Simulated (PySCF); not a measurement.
# Run report: C2H3Si (charge −1), excited-state calculation

C2H3Si, charge −1, computed with TDDFT BLYP/pcSseg-0, vertical, gas phase, core orbitals frozen in the response (PySCF 2.14.0).

The run did not end well. The geometry comes from this level: GFN2-xTB.

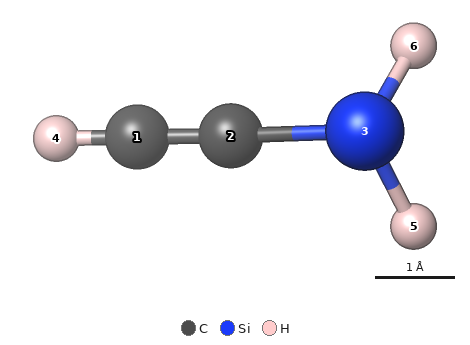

The structure as given in the input (ball-and-stick view, seen on its broad side; atoms are numbered from 1 in the order of the input).

**What the run reported**

- outcome: not converged
- total energy: −366.912572 hartree
- HOMO: 1.99 eV
- LUMO: 5.49 eV
- mean polarisability: 50.62 a.u.
- lowest singlet excitation: 3.68 eV
- hardware: 1 CPU thread, shared host
- wall time: 1.3 s
- peak memory: 0.37 GiB

**What went wrong**

Some settings of this run were drawn to be unusual or wrong. The run did not converge. At least one of its steps failed, so the values that rest on that step are not results. Checks after the run noted: response equations did not converge.

**Input**
```
{"job": {"kind": "uv", "xc": "BLYP", "basis": "pcSseg-0", "nstates": 12, "ntriplets": 2, "tda": false, "max_iter": 1, "scf": {"max_cycle": 95}}, "charge": -1, "multiplicity": 1}
C      1.643569    -0.080990    -0.309953
C      0.485968    -0.005838     0.031242
Si    -1.105495     0.313694     0.905677
H      2.633840    -0.184444    -0.675350
H     -1.920078     1.003381    -0.142777
H     -1.734681    -1.043813     0.942597
```

The first line tells a small driver script what to run in PySCF; the rest is the geometry in Å.

Command:
```bash
OMP_NUM_THREADS=1 python <driver script> task.json out
```

**Output**
```
final grid: 50464 points
cycle   1  E = -366.8555699044  dE =  8.675e-02  |g| = 4.155e-01  |ddm| = 2.801e+00
cycle   2  E = -366.7750634005  dE =  8.051e-02  |g| = 6.533e-01  |ddm| = 1.839e+00
cycle   3  E = -366.8884917820  dE = -1.134e-01  |g| = 3.046e-01  |ddm| = 1.178e+00
cycle   4  E = -366.9112772443  dE = -2.279e-02  |g| = 5.388e-02  |ddm| = 3.091e-01
cycle   5  E = -366.9123518363  dE = -1.075e-03  |g| = 2.221e-02  |ddm| = 1.770e-01
cycle   6  E = -366.9125701310  dE = -2.183e-04  |g| = 2.322e-03  |ddm| = 5.409e-02
cycle   7  E = -366.9125720104  dE = -1.879e-06  |g| = 5.396e-04  |ddm| = 7.518e-03
cycle   8  E = -366.9125721887  dE = -1.783e-07  |g| = 2.809e-05  |ddm| = 2.288e-03
cycle   9  E = -366.9125721892  dE = -4.868e-10  |g| = 5.457e-06  |ddm| = 1.569e-04
converged SCF energy = -366.9125721892

Static polarisability (au): isotropic 50.624, principal 32.663 38.615 80.593

Singlet excitations
state   eV       nm        f      main configurations
  1   3.6785    337.1   0.00958   H->L 0.99
  2   4.5180    274.4   0.00464   H->L+2 0.91, H->L+1 0.08
  3   5.0107    247.4   0.24522   H->L+1 0.83, H->L+2 0.08
  4   6.2326    198.9   0.10080   H->L+3 0.95
  5   6.8312    181.5   0.04850   H->L+4 0.45, H-2->L 0.33, H-1->L+1 0.20
  6   7.0145    176.8   0.07489   H-2->L 0.47, H->L+4 0.46
  7   7.1392    173.7   0.02813   H-1->L+1 0.74, H-2->L 0.20
  8   7.1540    173.3   0.00737   H->L+5 0.79, H-1->L 0.11, H-2->L+1 0.09
  9   7.3034    169.8   0.18281   H-1->L 0.41, H-2->L+1 0.34, H->L+5 0.19
 10   7.6854    161.3   0.00132   H-1->L+2 0.99
 11   8.0607    153.8   0.00424   H-2->L+2 0.98
 12   8.3312    148.8   0.23436   H-3->L 0.69, H-1->L 0.10

Triplet excitations (Tamm-Dancoff, eV): 3.2902 3.5451
```

Hardware used: one thread of Arm Neoverse V1. The machine was shared with other jobs.
